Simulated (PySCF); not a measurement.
C3H7S, charge −1, SMILES `CCC[S-]`.

Computed with PySCF, PBE0/def2-SVP, geometry: GFN2-xTB. No frequency check shows the geometry to be a minimum. For an anion such functionals hold the outermost electrons too loosely, so the response is rough. GFN2-xTB bond lengths at metals and heavier atoms can be off by up to 0.1 Å and shapes distorted, which carries into these values. The basis has no diffuse functions, which an anion needs.

Input script:

```python
import numpy as np
from pyscf import gto, scf, dft
from pyscf.scf import atom_ks, atom_hf
from scipy.linalg import block_diag

def solve(mol, dm0=None, hcore=None):
    mf = (dft.UKS if mol.spin else dft.RKS)(mol, xc='pbe0')
    mf.grids.level = 3
    mf = mf.density_fit(auxbasis='def2-universal-jkfit')
    mf.conv_tol, mf.max_cycle = 1e-8, 80
    if hcore is not None:
        mf.get_hcore = lambda *args: hcore
    mf.kernel(dm0)
    if not mf.converged:
        mf = mf.newton().run(mf.mo_coeff, mf.mo_occ, max_cycle=30)
    assert mf.converged, 'SCF not converged'
    return mf

mol = gto.M(atom='''
C     -2.35880     0.06061     0.00096
C     -0.93892    -0.49971    -0.00152
C      0.12846     0.58989    -0.00257
S      1.79557    -0.10720     0.00063
H     -3.09822    -0.74222    -0.00008
H     -2.52229     0.67741     0.88614
H     -2.52403     0.68121    -0.87860
H     -0.79017    -1.12843    -0.88294
H     -0.78844    -1.13222     0.87928
H      0.00567     1.22543     0.89125
H      0.00392     1.22925    -0.88633
''', basis='def2-svp', charge=-1, spin=0, verbose=4)
field = np.array([-0.0, -0.002, -0.0])  # atomic units
mol.set_common_orig(mol.atom_charges() @ mol.atom_coords() / mol.atom_charges().sum())
mf = solve(mol)
out = dict(dm0=mf.make_rdm1(), d0=mf.dip_moment(unit='AU'), e0=mf.e_tot)
for name, sign in (('p', 1), ('m', -1)):
    h = mf.get_hcore() + sign * np.einsum('x,xij->ij', field, mol.intor('int1e_r'))
    mi = solve(mol, mf.make_rdm1(), h)
    out.update({'dm' + name: mi.make_rdm1(), 'd' + name: mi.dip_moment(unit='AU'), 'e' + name: mi.e_tot})
# spherically averaged free atoms, for the promolecule
atm = atom_ks.get_atm_nrks(mol, xc='pbe0')
pro = block_diag(*[(atm[a[0]][2] * atm[a[0]][3]) @ atm[a[0]][2].T for a in mol._atom])
np.savez('result.npz', pro=pro, **out)
```

Run with:

```sh
OMP_NUM_THREADS=1 python input.py
```

The run took 22 s on 1 thread of AMD EPYC 7R43 64-Core Processor (Zen 3) (shared host), peak memory 0.46 GiB.

Partitions, critical points and surface values were worked out afterwards from this run's density.

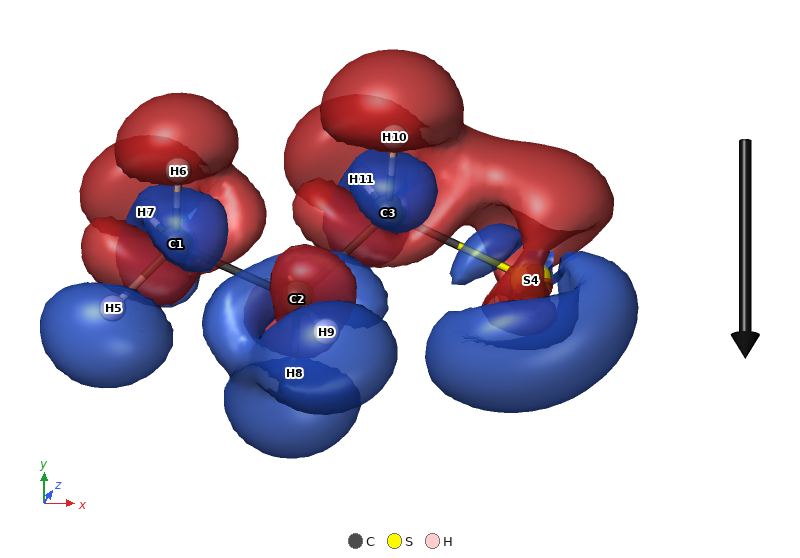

Change of the electron density in a uniform field of 0.10 V/Å along −y (arrow), surfaces at ±0.0006 e/Å³ (red: gain, blue: loss).

> What dipole is induced, and what polarisability does it imply?

The induced dipole is 0.24 D (along the field); α along this axis, from the fields in both directions, is 46 bohr³ (6.9 Å³).

> Which atoms gain and lose the most charge?

Electrons gather most on H10 and H11 alike (Hirshfeld charge changes by −0.003 e) and leave H8 and H9 alike most (+0.003 e); 0.026 electrons are displaced in all.
